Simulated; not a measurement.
**Geometry relaxation of WH4Cl4O (part 1 of 2)**

System: WH4Cl4O.
Method: RKS B3LYP/def2-SVP.

The input holds or restrains some coordinates. It belongs to a series of runs on one base structure; here: pulled along the bonds that form and break, towards end A. Figures and captions count atoms from 1; the log counts them from 0 in places.

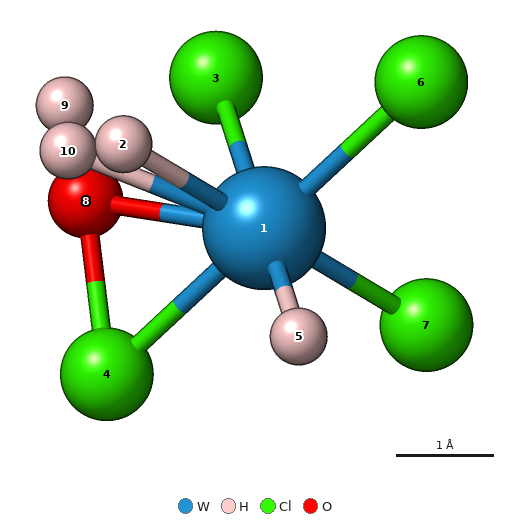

The structure as given in the input (ball-and-stick view, seen at a tilt; atoms are numbered from 1 in the order of the input). Sticks mark near contacts. Bond lengths as drawn: Cl–O 1.84 Å, Cl–W 2.39 Å, H–O 1.01 Å, H–W 1.72 to 2.20 Å and O–W 2.24 Å.

### Results in brief

| quantity | value |
| --- | --- |
| outcome | converged under the restraints of the input |
| total energy | −54017.0683 eV |
| mean-field energy | −54017.0683 eV |
| largest force (length of the vector) at the end, held atoms and coordinates included | 0.915 eV/Å |
| hardware | 4 threads of Intel Xeon @ 2.50GHz (Skylake/Cascade Lake), 16 GiB of memory available, shared host |
| wall time | 2 min (CPU time 7.2 min) |
| peak memory | 0.46 GiB |

### Input
```yaml
crystal:
  periodic: [false, false, false]
  atoms:
    - { symbol: W, position_ang: [0.0, 0.0, 0.0] }
    - { symbol: H, position_ang: [0.0, 0.0, 2.07] }
    - { symbol: Cl, position_ang: [2.39, 0.0, 0.0] }
    - { symbol: Cl, position_ang: [0.0, 2.39, 0.0] }
    - { symbol: H, position_ang: [-1.72, 0.0, 0.0] }
    - { symbol: Cl, position_ang: [0.0, -2.39, 0.0] }
    - { symbol: Cl, position_ang: [0.0, 0.0, -2.39] }
    - { symbol: O, position_ang: [1.4721, 1.5335, 0.7063] }
    - { symbol: H, position_ang: [2.2027, 1.0805, 1.2365] }
    - { symbol: H, position_ang: [0.7317, 0.7622, 1.9256] }
basis:
  gaussian: { orbitals: def2-SVP }
hamiltonian:
  xc: b3lyp
relax:
  f_tol: 0.15
  max_steps: 25
  restrain:
    - { distance: [0, 7], at: 3.14, k: 30.0 }
    - { distance: [9, 1], at: 1.86, k: 30.0 }
    - { distance: [0, 1], at: 1.72, k: 30.0 }
    - { distance: [9, 7], at: 1.01, k: 30.0 }
output:
  orbitals: {}
```

Launched with:
```bash
dft run input.yaml --threads 4 --pin off --max-ram 5120MiB --backend cpu --events-out ev --progress --plain --runs-dir out
```

### Output
```
The last accepted step is kept in [file] (removed where the run ends without a failure and the disk answers)
Engine: dft, x86_64-unknown-linux-gnu
Functional definition: B3LYP
  parameter a0 = 0.2
  parameter ax = 0.72
  parameter ac = 0.81
  exchange = (1 - a0 - ax)*slater_x + ax*b88_x + a0*exact_x
  correlation = (1 - ac)*vwn_rpa_c + ac*lyp_c
1407 factors; integrals over basis functions are off by at most 2.3e-4 eV
mean field evaluation 1: about -53997.5238 eV, gradient 6.6e1 eV
mean field evaluation 2: about -53774.6215 eV, gradient 2.9e2 eV
mean field evaluation 4: about -54003.3666 eV, gradient 4.0e1 eV
mean field evaluation 8: about -54007.3511 eV, gradient 2.1e0 eV
mean field evaluation 16: about -54007.4500 eV, gradient 8.8e-3 eV
mean field evaluation 32: about -54006.6031 eV, gradient 1.2e1 eV
mean field -54007.45004108 eV, -1984.7371814451 hartree, gradient 2.4e-5 eV, S^2 0.000000; 2 other end points of the search recorded, 0 dependent functions left out
the calculation of the forces begins
reference -54007.45037070 eV, -1984.7371935585 hartree; 47, 47 occupied and 91, 91 virtual orbitals, 1407 factors
relax step   1: F+E_penalty+E_count = -54007.45004108 eV  Δ(F+E_penalty+E_count) = +0.000e0 eV  max|allowed force component| = 6.326e0 eV/Å  E_restraint = 29.04697980 eV  max|allowed force component, restraints' pulls added| = 2.523e1 eV/Å  Δτ_max = 0.0000 Å  (80 SCF iters, accepted)
  distance W 0 - O 7 = 2.2400 Å
  distance H 9 - H 1 = 1.0664 Å
  distance W 0 - H 1 = 2.0700 Å
  distance H 9 - O 7 = 1.6217 Å
these checks for a lower state are left out or cut short: starts, cluster_reference, orbital_swaps, neighbouring_geometries, increment
1407 factors; integrals over basis functions are off by at most 4.9e-4 eV
mean field -54007.77199697 eV, -1984.7490131058 hartree, gradient 2.1e-5 eV, S^2 0.000000; 0 other end points of the search recorded, 0 dependent functions left out
[... from here on the field's lines of each further geometry are left out, up to the last ...]
relax step   2: F+E_penalty+E_count = -54007.77199697 eV  Δ(F+E_penalty+E_count) = -3.220e-1 eV  max|allowed force component| = 5.474e0 eV/Å  E_restraint = 13.85894484 eV  max|allowed force component, restraints' pulls added| = 2.028e1 eV/Å  Δτ_max = 0.1949 Å  (61 SCF iters, accepted)
relax step   3: F+E_penalty+E_count = -54009.74466428 eV  Δ(F+E_penalty+E_count) = -1.973e0 eV  max|allowed force component| = 7.645e0 eV/Å  E_restraint = 4.55077241 eV  max|allowed force component, restraints' pulls added| = 1.549e1 eV/Å  Δτ_max = 0.1949 Å  (71 SCF iters, accepted)
relax step   4: F+E_penalty+E_count = -54011.76680968 eV  Δ(F+E_penalty+E_count) = -2.022e0 eV  max|allowed force component| = 4.859e0 eV/Å  E_restraint = 1.15834625 eV  max|allowed force component, restraints' pulls added| = 7.843e0 eV/Å  Δτ_max = 0.1949 Å  (62 SCF iters, accepted)
relax step   5: F+E_penalty+E_count = -54013.31582442 eV  Δ(F+E_penalty+E_count) = -1.549e0 eV  max|allowed force component| = 2.708e0 eV/Å  E_restraint = 0.13119952 eV  max|allowed force component, restraints' pulls added| = 3.000e0 eV/Å  Δτ_max = 0.1980 Å  (58 SCF iters, accepted)
relax step   6: F+E_penalty+E_count = -54015.03216453 eV  Δ(F+E_penalty+E_count) = -1.716e0 eV  max|allowed force component| = 1.679e0 eV/Å  E_restraint = 0.09528877 eV  max|allowed force component, restraints' pulls added| = 2.266e0 eV/Å  Δτ_max = 0.1948 Å  (50 SCF iters, accepted)
relax step   7: F+E_penalty+E_count = -54015.82118752 eV  Δ(F+E_penalty+E_count) = -7.890e-1 eV  max|allowed force component| = 1.514e0 eV/Å  E_restraint = 0.05985136 eV  max|allowed force component, restraints' pulls added| = 2.158e0 eV/Å  Δτ_max = 0.1947 Å  (48 SCF iters, accepted)
relax step   8: F+E_penalty+E_count = -54016.20207947 eV  Δ(F+E_penalty+E_count) = -3.809e-1 eV  max|allowed force component| = 1.431e0 eV/Å  E_restraint = 0.01611792 eV  max|allowed force component, restraints' pulls added| = 1.609e0 eV/Å  Δτ_max = 0.1912 Å  (43 SCF iters, accepted)
relax step   9: F+E_penalty+E_count = -54016.39412369 eV  Δ(F+E_penalty+E_count) = -1.920e-1 eV  max|allowed force component| = 1.103e0 eV/Å  E_restraint = 0.00639115 eV  max|allowed force component, restraints' pulls added| = 9.008e-1 eV/Å  Δτ_max = 0.1977 Å  (41 SCF iters, accepted)
relax step  10: F+E_penalty+E_count = -54016.52981079 eV  Δ(F+E_penalty+E_count) = -1.357e-1 eV  max|allowed force component| = 8.576e-1 eV/Å  E_restraint = 0.01103129 eV  max|allowed force component, restraints' pulls added| = 5.385e-1 eV/Å  Δτ_max = 0.1977 Å  (43 SCF iters, accepted)
relax step  11: F+E_penalty+E_count = -54016.61508627 eV  Δ(F+E_penalty+E_count) = -8.528e-2 eV  max|allowed force component| = 7.115e-1 eV/Å  E_restraint = 0.02811456 eV  max|allowed force component, restraints' pulls added| = 5.593e-1 eV/Å  Δτ_max = 0.1945 Å  (41 SCF iters, accepted)
relax step  12: F+E_penalty+E_count = -54016.62738034 eV  Δ(F+E_penalty+E_count) = -1.229e-2 eV  max|allowed force component| = 8.014e-1 eV/Å  E_restraint = 0.01430959 eV  max|allowed force component, restraints' pulls added| = 7.021e-1 eV/Å  Δτ_max = 0.1595 Å  (42 SCF iters, accepted)
relax step  13: F+E_penalty+E_count = -54016.70751917 eV  Δ(F+E_penalty+E_count) = -8.014e-2 eV  max|allowed force component| = 7.519e-1 eV/Å  E_restraint = 0.01388909 eV  max|allowed force component, restraints' pulls added| = 2.508e-1 eV/Å  Δτ_max = 0.2000 Å  (42 SCF iters, accepted)
relax step  14: F+E_penalty+E_count = -54016.76210129 eV  Δ(F+E_penalty+E_count) = -5.458e-2 eV  max|allowed force component| = 8.390e-1 eV/Å  E_restraint = 0.01765836 eV  max|allowed force component, restraints' pulls added| = 5.665e-1 eV/Å  Δτ_max = 0.1949 Å  (36 SCF iters, accepted)
relax step  15: F+E_penalty+E_count = -54016.83327089 eV  Δ(F+E_penalty+E_count) = -7.117e-2 eV  max|allowed force component| = 1.272e0 eV/Å  E_restraint = 0.00839616 eV  max|allowed force component, restraints' pulls added| = 9.118e-1 eV/Å  Δτ_max = 0.1953 Å  (41 SCF iters, accepted)
relax step  16: F+E_penalty+E_count = -54016.89868957 eV  Δ(F+E_penalty+E_count) = -6.542e-2 eV  max|allowed force component| = 1.534e0 eV/Å  E_restraint = 0.00770759 eV  max|allowed force component, restraints' pulls added| = 1.292e0 eV/Å  Δτ_max = 0.1952 Å  (41 SCF iters, accepted)
relax step  17: F+E_penalty+E_count = -54016.96382408 eV  Δ(F+E_penalty+E_count) = -6.513e-2 eV  max|allowed force component| = 1.496e0 eV/Å  E_restraint = 0.01638503 eV  max|allowed force component, restraints' pulls added| = 9.666e-1 eV/Å  Δτ_max = 0.1952 Å  (41 SCF iters, accepted)
relax step  18: F+E_penalty+E_count = -54017.05187813 eV  Δ(F+E_penalty+E_count) = -8.805e-2 eV  max|allowed force component| = 8.969e-1 eV/Å  E_restraint = 0.01595038 eV  max|allowed force component, restraints' pulls added| = 2.018e-1 eV/Å  Δτ_max = 0.1977 Å  (42 SCF iters, accepted)
relax step  19: F+E_penalty+E_count = -54017.05947077 eV  Δ(F+E_penalty+E_count) = -7.593e-3 eV  max|allowed force component| = 8.753e-1 eV/Å  E_restraint = 0.01297519 eV  max|allowed force component, restraints' pulls added| = 2.118e-1 eV/Å  Δτ_max = 0.2000 Å  (35 SCF iters, accepted)
the calculation of the forces begins
reference -54017.06832559 eV, -1985.0906468815 hartree; 47, 47 occupied and 91, 91 virtual orbitals, 1402 factors
relax step  20: F+E_penalty+E_count = -54017.06799450 eV  Δ(F+E_penalty+E_count) = -8.524e-3 eV  max|allowed force component| = 8.613e-1 eV/Å  E_restraint = 0.01360880 eV  max|allowed force component, restraints' pulls added| = 8.367e-2 eV/Å  Δτ_max = 0.0743 Å  (35 SCF iters, accepted)
```

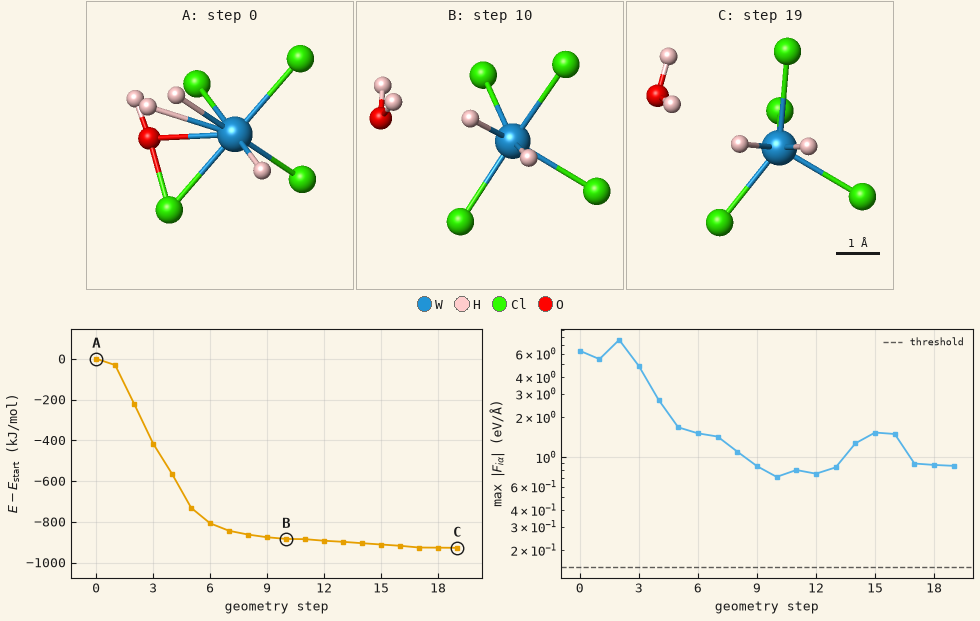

Frames of the restrained relaxation (ball-and-stick view, seen at a tilt) above the curves, on which the letters mark them (the first geometry is step 0 here and step 1 in the log).

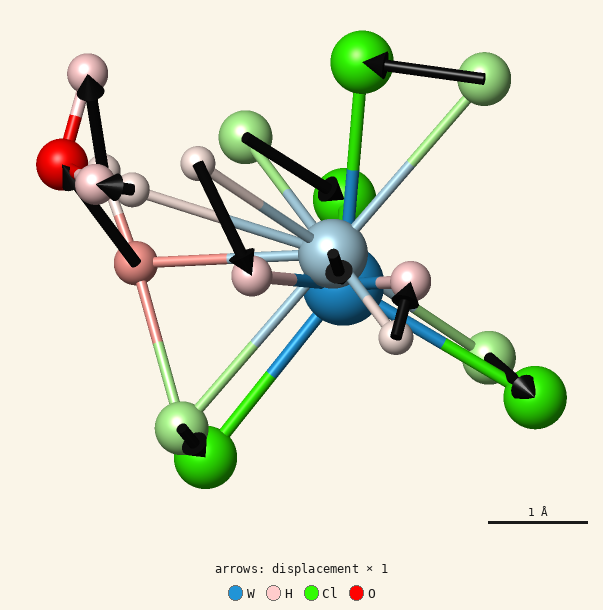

Start (faint) and end (solid) with the displacements as black arrows, at true length (ball-and-stick view, seen at a tilt). The two geometries are laid on each other by the best rigid fit. O8 moves most after the best rigid fit: 1.46 Å. By element the largest moves are O 1.46 Å, Cl 1.44 Å, H 1.31 Å, W 0.59 Å. Among the contacts that change: Cl4–O8 1.844 → 3.365 Å, W1–O8 2.240 → 3.128 Å, W1–H10 2.196 → 2.958 Å, O8–H10 1.622 → 0.986 Å. New bonds form: O8–H10 (1.62 → 0.99 Å). Bonds break: Cl4–O8 (1.84 → 3.37 Å), W1–H10 (2.20 → 2.96 Å), W1–O8 (2.24 → 3.13 Å). Among the angles that change: H2–W1–Cl7 180.0° → 124.9°, H2–W1–Cl3 90.0° → 139.6°, Cl4–W1–Cl6 180.0° → 145.8°. After 19 geometry steps the energy has fallen by 928.0 kJ/mol. Largest force component: 6.3 eV/Å at the start, 0.86 eV/Å at the end. (Atoms are counted from 1 in the order of the input.)

```
  distance W 0 - O 7 = 3.1278 Å
  distance H 9 - H 1 = 1.8694 Å
  distance W 0 - H 1 = 1.7093 Å
  distance H 9 - O 7 = 0.9865 Å
1402 factors; integrals over basis functions are off by at most 1.1e-3 eV
mean field -54017.06799450 eV, -1985.0906347142 hartree, gradient 1.5e-5 eV, S^2 0.000000; 1 other end points of the search recorded, 0 dependent functions left out
the calculation of the forces begins
reference -54017.06832559 eV, -1985.0906468815 hartree; 47, 47 occupied and 91, 91 virtual orbitals, 1402 factors
Total energy: -54017.06832559 eV, -1985.0906468815 hartree
Atom 0 at     0.182938     0.160286    -0.486638 Å, force     0.123018     0.219260     0.549636 eV/Å
Atom 1 at    -0.541788     0.628962     0.988741 Å, force    -0.027850    -0.179791    -0.437131 eV/Å
Atom 2 at     2.316291    -0.256371    -1.379218 Å, force    -0.023557    -0.007311     0.010792 eV/Å
Atom 3 at     0.067042     2.414172    -0.736411 Å, force    -0.024949     0.035745    -0.007248 eV/Å
Atom 4 at    -1.266173    -0.489672     0.059166 Å, force    -0.024212    -0.010025    -0.007371 eV/Å
Atom 5 at     0.723423    -1.620304     0.969373 Å, force    -0.000405    -0.012385     0.033185 eV/Å
Atom 6 at    -0.958787    -0.402676    -2.380328 Å, force    -0.009322     0.016121    -0.010515 eV/Å
Atom 7 at     1.679524     1.314836     2.005371 Å, force    -0.861337    -0.276153    -0.139459 eV/Å
Atom 8 at     2.132179     0.494965     2.257146 Å, force     0.003541    -0.011849    -0.007303 eV/Å
Atom 9 at     0.741850     1.132002     2.251200 Å, force     0.845072     0.226388     0.015414 eV/Å
Dipole moment:    -0.247592     0.031289     0.280283 e Å
```
